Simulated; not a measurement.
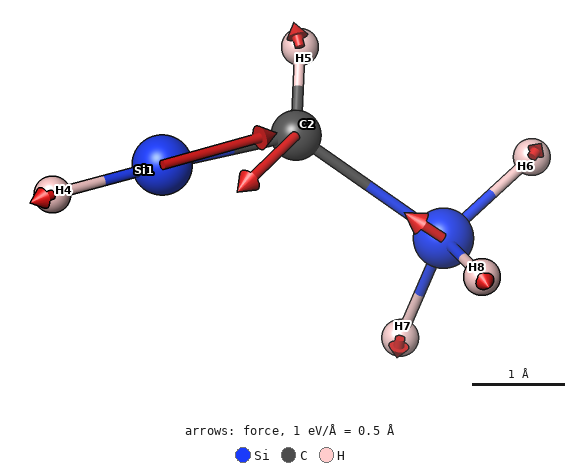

Starting geometry of CH$_{5}$Si$_{2}$ (charge +1) with the computed forces as red arrows. Style: ball-and-stick. Shown at a tilt.

The run was meant to prepare an end point of a later path (torsion) calculation, from a guessed geometry; whether the relaxed structure still is that end point isn't judged here.

All numbers below come from an electronic-structure code, RKS PBE0/def2-SVP. (no spin polarisation; force threshold 0.015 eV/Å; at most 40 steps)

What follows when this structure is relaxed?

Answer. It isn't relaxed: the largest force vector, on a Si atom, is 3.07 eV/Å. The final displacements have little in common with the starting forces (cosine between the two patterns 0.07). Over 20 accepted moves (22 points after the start) the energy falls by 1.186 eV. The largest force component goes from 2.8 to 0.011 eV/Å. The line search rejected the trial steps at points 17, 19 of the run, counted from 0. The largest move after the best rigid fit is that of an H atom, 1.44 Å. Largest moves by element: H 1.44 Å, Si 0.85 Å, C 0.54 Å. Near-neighbour distances that change, for instance: H–Si 3.709 → 1.607 Å, Si–Si 3.383 → 2.457 Å, H–Si 1.460 → 1.794 Å, C–Si 1.987 → 1.831 Å. New bonds form: H–Si (3.71 → 1.61 Å). Among the angles between lasting bonds that change: Si–C–Si 130.7° → 88.3°, C–Si–H 177.7° → 154.7°, Si–C–H 115.5° → 138.2°.

Cost: the PBE0/def2-SVP relaxation behind this (8 atoms in its input) took 56 s on one thread of Arm Neoverse V1, with a peak memory of 0.15 GiB. The command was `dft run input.yaml --threads 1 --pin off --max-ram 2048MiB --backend cpu --events-out ev --progress --plain --runs-dir out`. The host was shared, and the program was a development build.
